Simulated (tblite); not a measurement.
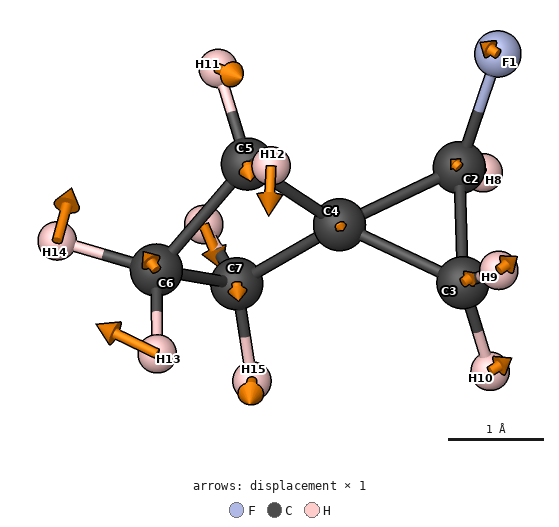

A relaxation of C6H9F. The starting structure is drawn; orange arrows show the displacements, at their true length. The two geometries are superimposed by the best rigid fit.

The picture is a ball-and-stick view, seen from a free direction.

All numbers below come from tblite, GFN2-xTB geometry optimisation, gas phase. 

**Which element moves most?**

Hydrogen: up to 0.75 Å, against 0.28 Å for carbon.

**What did the optimiser do to the structure, and how much energy did it gain?**

An H atom moves most after the best rigid fit: 0.75 Å. By element the largest moves are H 0.75 Å, C 0.28 Å, F 0.26 Å. Near-neighbour distances that change, for instance: C–C 1.481 → 1.520 Å, C–H 1.064 → 1.084 Å, C–C 1.480 → 1.500 Å, C–F 1.383 → 1.367 Å. Among the angles between lasting bonds that change: C–C–C 84.4° → 88.9°, C–C–C 85.1° → 88.9°, C–C–H 117.1° → 114.1°. Groups turn about C–C by about 25°, C–C by about 25°, C–C by about 25°. Over 60 geometry steps the energy falls by 4.78 kcal/mol.

Run time: the GFN2-xTB geometry optimisation behind this (16 atoms in its input) took 0.31 s of wall time on one thread of Arm Neoverse V1, with a peak memory of 0.18 GiB. The host was shared with other jobs.
